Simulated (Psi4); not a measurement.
SnBrClF$_{2}$: single-point calculation

System: SnBrClF$_{2}$.
Method: TPSSh/def2-SVP, RKS, core potentials def2 (Psi4 1.11).

The geometry comes from this level: PBE0-D4/def2-TZVP.

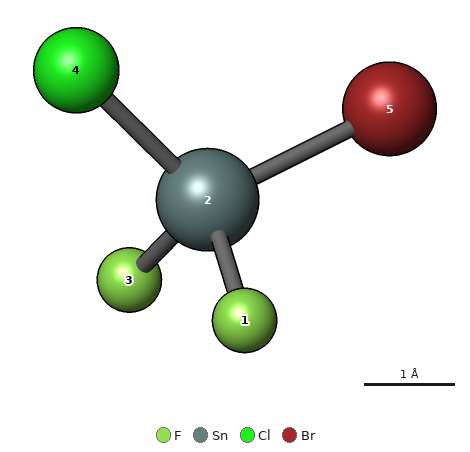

Fig. 1: The structure as given in the input (ball-and-stick view, seen at a tilt; atoms are numbered from 1 in the order of the input). Sticks mark near contacts.

Input file (job.dat)
```
memory 1.6 GB

molecule {
  F     -0.065500    -0.337000     1.880400
  Sn     0.030000    -0.051300     0.015600
  F      1.519600    -1.062500    -0.556200
  Cl    -1.841900    -0.915100    -0.945000
  Br     0.407600     2.292200    -0.436400
  symmetry c1
}

set basis def2-SVP
set scf_type df
set guess sap

energy_value = energy("tpssh")
```

Hardware: 1 thread of Intel Xeon (Granite Rapids), 128 GiB of memory available, shared host.

Command:
```bash
psi4 -n 1 job.dat job.out
```

Output
```
Psi4 1.11 release

   => Loading Basis Set <=

    Name: DEF2-SVP
    Role: ORBITAL
    Keyword: BASIS

    !!!  WARNING: ECP capability is in beta. Please check occupations closely.  !!!

         ---------------------------------------------------------
                                   SCF
                              RKS Reference
                        1 Threads,   1525 MiB Core
         ---------------------------------------------------------

  ==> Geometry <==

    Molecular point group: c1
    Full point group: C1

    Geometry (in Angstrom), charge = 0, multiplicity = 1:

       Center              X                  Y                   Z               Mass
    ------------   -----------------  -----------------  -----------------  -----------------
         F           -0.061749363404    -0.764385087767     2.029257332572    18.998403162730
         SN           0.033750636596    -0.478685087767     0.164457332572   119.902201630000
         F            1.523350636596    -1.489885087767    -0.407342667428    18.998403162730
         CL          -1.838149363404    -1.342485087767    -0.796142667428    34.968852682000
         BR           0.411350636596     1.864814912233    -0.287542667428    78.918337600000

  Running in c1 symmetry.

  Rotational constants: A =      0.06737  B =      0.03108  C =      0.02710 [cm^-1]
  Rotational constants: A =   2019.65000  B =    931.80557  C =    812.41724 [MHz]
  Nuclear repulsion =  602.673241956847960

  Charge       = 0
  Multiplicity = 1
  Electrons    = 92
  Nalpha       = 46
  Nbeta        = 46

  ==> Algorithm <==

  SCF Algorithm Type is DF.
  DIIS enabled.
  MOM disabled.
  Fractional occupation disabled.
  Guess Type is SAP.
  Energy threshold   = 1.00e-06
  Density threshold  = 1.00e-06
  Integral threshold = 1.00e-12

  ==> Primary Basis <==

  Basis Set: DEF2-SVP
    Blend: DEF2-SVP
    Number of shells: 42
    Number of basis functions: 104
    Number of Cartesian functions: 112
    Spherical Harmonics?: true
    Max angular momentum: 2

  Core potential: DEF2-SVP
    Number of shells: 4
    Number of ECP primitives: 18
    Number of ECP core electrons: 28
    Max angular momentum: 3

  ==> DFT Potential <==

   => LibXC <=

    Version 7.1.2

   => Composite Functional: TPSSH <=

    TPSSh Hyb-GGA Exchange-Correlation Functional

    Deriv               =              1
    GGA                 =           TRUE
    Meta                =           TRUE

    Exchange Hybrid     =           TRUE
    MP2 Hybrid          =          FALSE

   => Exchange Functionals <=

    0.9000   Tao, Perdew, Staroverov & Scuseria

   => Exact (HF) Exchange <=

    0.1000               HF

   => Correlation Functionals <=

    1.0000   Tao, Perdew, Staroverov & Scuseria

   => LibXC Density Thresholds  <==

    XC_HYB_MGGA_XC_TPSSH:  1.00E-15

   => Molecular Quadrature <=

    Radial Scheme          =       TREUTLER
    Pruning Scheme         =           NONE
    Nuclear Scheme         =       TREUTLER

    Blocking Scheme        =         OCTREE
    BS radius alpha        =              1
    Pruning alpha          =              1
    Radial Points          =             75
    Spherical Points       =            302
    Total Points           =         106790
    Total Blocks           =            892
    Max Points             =            256
    Max Functions          =             97
    Weights Tolerance      =       1.00E-15

   => Loading Basis Set <=

    Name: (DEF2-SVP AUX)
    Role: JKFIT
    Keyword: DF_BASIS_SCF

  ==> Integral Setup <==

  DFHelper Memory: AOs need 0.062 GiB; user supplied 0.620 GiB.
  SCF_SUBTYPE=INCORE selected. In-core MEM_DF algorithm will be used.
  Using in-core AOs.

  ==> MemDFJK: Density-Fitted J/K Matrices <==

    J tasked:                   Yes
    K tasked:                   Yes
    wK tasked:                   No
    Memory [MiB]:               635
    Algorithm:                 Core
    Schwarz Cutoff:           1E-12
    Mask sparsity (%):      10.8543
    Fitting Condition:        1E-10

   => Auxiliary Basis Set <=

  Basis Set: (DEF2-SVP AUX)
    Blend: DEF2-UNIVERSAL-JKFIT
    Number of shells: 194
    Number of basis functions: 766
    Number of Cartesian functions: 1021
    Spherical Harmonics?: true
    Max angular momentum: 5

  Cached 100.0% of DFT collocation blocks in 0.497 [GiB].

  Minimum eigenvalue in the overlap matrix is 2.0634284221E-02.
  Reciprocal condition number of the overlap matrix is 6.0081172379E-03.
    Using symmetric orthogonalization.

  ==> Pre-Iterations <==

  ==> SAP guess <==

   => Molecular Quadrature <=

    Radial Scheme          =       TREUTLER
    Pruning Scheme         =           NONE
    Nuclear Scheme         =       TREUTLER

    Blocking Scheme        =         OCTREE
    BS radius alpha        =              1
    Pruning alpha          =              1
    Radial Points          =             75
    Spherical Points       =            302
    Total Points           =         106790
    Total Blocks           =            892
    Max Points             =            256
    Max Functions          =             97
    Weights Tolerance      =       1.00E-15

   -------------------------------------------------------
    Irrep   Nso     Nmo     Nalpha   Nbeta   Ndocc  Nsocc
   -------------------------------------------------------
     A        104     104      46      46      46       0
   -------------------------------------------------------
    Total     104     104      46      46      46       0
   -------------------------------------------------------

  ==> Iterations <==

                           Total Energy        Delta E     RMS |[F,P]|

   @DF-RKS iter   1: -3257.79475683918236   -3.25779e+03   1.98239e-01 ADIIS
   @DF-RKS iter   2: -3444.88856305719719   -1.87094e+02   3.33712e-02 DIIS/ADIIS
   @DF-RKS iter   3: -3440.76769358371621    4.12087e+00   3.30946e-02 DIIS/ADIIS
   @DF-RKS iter   4: -3447.32166903340976   -6.55398e+00   7.58325e-03 DIIS/ADIIS
   @DF-RKS iter   5: -3447.45484310926167   -1.33174e-01   7.22699e-03 DIIS/ADIIS
   @DF-RKS iter   6: -3447.69842891874487   -2.43586e-01   1.38187e-03 DIIS/ADIIS
   @DF-RKS iter   7: -3447.70569251236975   -7.26359e-03   3.92564e-04 DIIS/ADIIS
   @DF-RKS iter   8: -3447.70648084908316   -7.88337e-04   5.13171e-05 DIIS
   @DF-RKS iter   9: -3447.70648722924216   -6.38016e-06   1.71911e-05 DIIS
   @DF-RKS iter  10: -3447.70648895319437   -1.72395e-06   5.51905e-06 DIIS
   @DF-RKS iter  11: -3447.70648916025084   -2.07056e-07   1.20780e-06 DIIS
   @DF-RKS iter  12: -3447.70648916748178   -7.23094e-09   5.17104e-07 DIIS
  Energy and wave function converged.

  ==> Post-Iterations <==

   Electrons on quadrature grid:
      Ntotal   =   91.9999431464 ; deviation = -5.685e-05

    Orbital Energies [Eh]
    ---------------------

    Doubly Occupied:

       1A   -482.533299     2A   -101.387344     3A    -62.282218
       4A    -56.084443     5A    -56.081288     6A    -56.081277
       7A    -24.602868     8A    -24.602847     9A     -9.413742
      10A     -8.655054    11A     -7.167944    12A     -7.159601
      13A     -7.159595    14A     -6.479301    15A     -6.467981
      16A     -6.467953    17A     -5.123707    18A     -3.479523
      19A     -3.478129    20A     -3.477436    21A     -2.602694
      22A     -2.599447    23A     -2.599446    24A     -2.590817
      25A     -2.590803    26A     -1.157587    27A     -1.145290
      28A     -1.090625    29A     -1.083976    30A     -1.083384
      31A     -1.064739    32A     -1.037186    33A     -0.824555
      34A     -0.785629    35A     -0.534997    36A     -0.435119
      37A     -0.429243    38A     -0.424450    39A     -0.387660
      40A     -0.386874    41A     -0.383235    42A     -0.371665
      43A     -0.345859    44A     -0.345325    45A     -0.327157
      46A     -0.325641

    Virtual:

      47A     -0.135053    48A     -0.014022    49A     -0.002759
      50A      0.016698    51A      0.112060    52A      0.165936
      53A      0.216599    54A      0.226671    55A      0.272747
      56A      0.299398    57A      0.346290    58A      0.394792
      59A      0.427581    60A      0.430623    61A      0.497019
      62A      0.514969    63A      0.539549    64A      0.557835
      65A      0.578894    66A      0.627044    67A      0.661253
      68A      0.666819    69A      0.738489    70A      0.752032
      71A      0.765889    72A      0.786777    73A      0.836278
      74A      0.920054    75A      0.934570    76A      0.984016
      77A      1.155076    78A      1.177106    79A      1.221886
      80A      1.236697    81A      1.249542    82A      1.323575
      83A      1.355079    84A      1.645843    85A      1.674952
      86A      3.033963    87A      3.057025    88A      3.057711
      89A      3.062676    90A      3.067546    91A      3.089432
      92A      3.091291    93A      3.124342    94A      3.182439
      95A      3.188982    96A      3.376165    97A      3.380122
      98A      3.425441    99A      3.430209   100A      3.581882
     101A     15.123275   102A     15.164233   103A     15.251768
     104A     51.847154

    Final Occupation by Irrep:
              A
    DOCC [    46 ]
    NA   [    46 ]
    NB   [    46 ]

  @DF-RKS Final Energy: -3447.70648916748178

   => Energetics <=

    Nuclear Repulsion Energy =            602.6732419568479600
    One-Electron Energy =               -6073.3387035623636621
    Two-Electron Energy =                2166.0745653911785666
    DFT Exchange-Correlation Energy =    -143.1155929531448692
    Empirical Dispersion Energy =           0.0000000000000000
    VV10 Nonlocal Energy =                  0.0000000000000000
    Total Energy =                      -3447.7064891674817773

Computation Completed

Properties will be evaluated at   0.000000,   0.000000,   0.000000 [a0]

Properties computed using the SCF density matrix

 Multipole Moments:

 ------------------------------------------------------------------------------------
     Multipole            Electronic (a.u.)      Nuclear  (a.u.)        Total (a.u.)
 ------------------------------------------------------------------------------------

 L = 1.  Multiply by 2.5417464519 to convert [e a0] to [Debye]
 Dipole X            :          5.3211497           -5.5828962           -0.2617465
 Dipole Y            :        -21.4718135           21.9714147            0.4996012
 Dipole Z            :          9.8536120          -10.1726327           -0.3190207
 Magnitude           :                                                    0.6479867

 ------------------------------------------------------------------------------------

	total time  =         10 seconds =       0.17 minutes

    Psi4 run time: 0:00:09.67
```

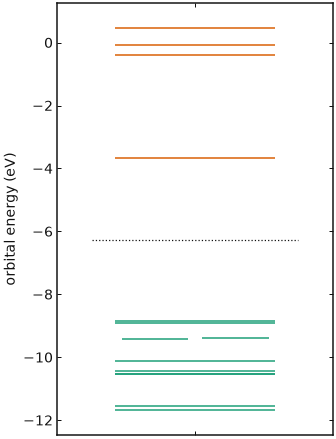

Fig. 2: Orbital energies near the frontier; the dotted line parts filled from empty levels, and levels within 0.02 eV of each other stand side by side. Highest filled −8.86 eV, lowest empty −3.67 eV, 5.19 eV apart.

Results in brief

```tsv
quantity	value
outcome	converged
total energy	−3447.706489 hartree
basis functions	104
HOMO	−8.86 eV
LUMO	−3.67 eV
dipole moment	1.65 D
wall time	11 s
peak memory	0.79 GiB
```
